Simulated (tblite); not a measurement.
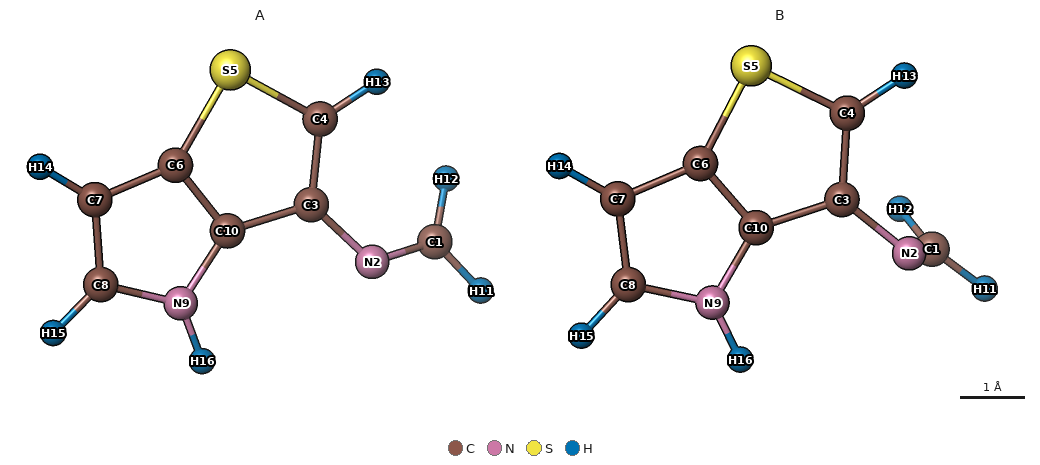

Two geometries of C7H6N2S, drawn at one scale. One is the start of a relaxation, the other its converged end. A ball-and-stick model, seen at a tilt.

The calculation used GFN2-xTB geometry optimisation, gas phase in tblite. 

### Which one is relaxed?

Structure A is the relaxed one. The largest move after the best rigid fit is that of H12, 1.22 Å. Largest moves by element: H 1.22 Å, N 0.52 Å, C 0.39 Å, S 0.07 Å. Some distances before and after: C1–N2 1.291 → 1.260 Å, C6–C10 1.365 → 1.393 Å, C8–H15 1.090 → 1.072 Å, C1–H11 1.096 → 1.080 Å. Among the angles between lasting bonds that change: C1–N2–C3 112.3° → 123.3°, C8–N9–H16 128.8° → 126.2°, N2–C3–C4 126.1° → 128.2°. Groups turn about N2–C3 by about 50°. After 67 geometry steps the energy has fallen by 31.9 kJ/mol.

Time and hardware: the GFN2-xTB geometry optimisation behind this (16 atoms in its input) took 1.6 s on one thread of Intel Xeon at 2.5 GHz, with a peak memory of 0.18 GiB. The host was shared with other jobs, which can slow a run.
